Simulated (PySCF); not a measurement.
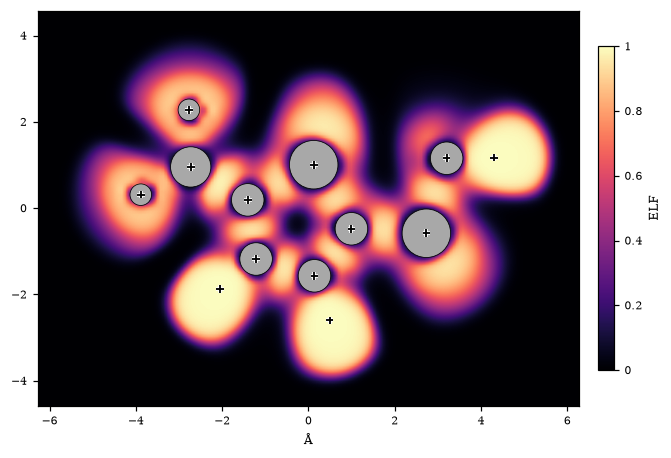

The ELF on a plane through atoms (crosses mark nuclei in the plane; grey discs cover the cores).

Method: PySCF, CAM-B3LYP/def2-SVPD, SCF density, gas phase.

Candidates:
A. C$_{5}$H$_{8}$GeO (SMILES C#[C][GeH2][O]CC=C)
B. C$_{5}$H$_{5}$BF$_{2}$S$_{2}$ (SMILES CSc1ccc(B(F)F)s1)

Q: Which system is this?

A: Candidate B: C$_{5}$H$_{5}$BF$_{2}$S$_{2}$ on the plane of atoms S2, C3 and S10, which holds C, S, B, F and H. B–F (1.32 Å): the ELF peaks at about 0.85 between the atoms (a polar covalent bond). C–C (1.38 Å): the ELF peaks at about 0.95 between the atoms; localised, covalent bonding.

Cost: of two timed runs behind this (TDDFT CAM-B3LYP/def2-SVPD), the shorter took 1.9 min of wall time and the longer 6.9 min, on one thread of Arm Neoverse N1. Shared hosts.
